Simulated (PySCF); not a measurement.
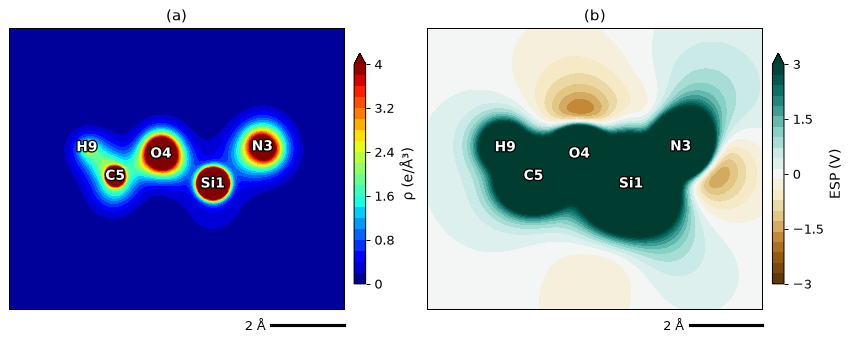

*CH6ClNO2Si. (a) electron density; (b) molecular electrostatic potential on the plane of atoms N3, Si1 and O4.*

Geometry: PBE0-D3(BJ)/def2-SVP.

Method: PBE0/pcSseg-1, SCF density, gas phase, non-relativistic (PySCF 2.14.0).

The calculation's input:

```
{"job": {"kind": "nmr", "xc": "PBE0", "basis": "pcSseg-1"}, "charge": 0, "multiplicity": 1}
Si    -0.525081    -0.545657     0.090735
Cl    -0.213266    -2.376302     1.010238
N     -1.948256     0.089597     0.769176
O      0.797661     0.394233     0.336633
C      2.085979     0.090087    -0.133449
O     -0.646387    -0.737072    -1.542648
H     -2.292402     0.990987     0.457452
H     -2.152091    -0.072844     1.748087
H      2.762383     0.913104     0.140393
H      2.100385    -0.026014    -1.230557
H      2.469196    -0.840793     0.320164
H     -1.360962    -1.302832    -1.849289
```

Command:

```sh
OMP_NUM_THREADS=1 python cluster_run.py task.json out
```

Interpret the plot.

The section cuts through Si, N, O, C and H sites. C–O (1.40 Å): ρ at the midpoint is about 2 e/Å³, with its minimum of 1.7 e/Å³ about 0.5 Å from C. Si–O (1.64 Å): ρ at the midpoint is about 1.2 e/Å³. Si–N (1.70 Å): the density is about 1.2 e/Å³ at the midpoint. C–H (1.10 Å): ρ at the midpoint is about 2 e/Å³. Outside the dense part of the molecule the potential is most negative (−1.8 V) near O4.

Cost: the PBE0/pcSseg-1 NMR shielding run behind this (12 atoms in its input) took 20 s (wall time) on one thread of Arm Neoverse V1, with a peak memory of 0.84 GiB. The host was shared, so the time is rough.
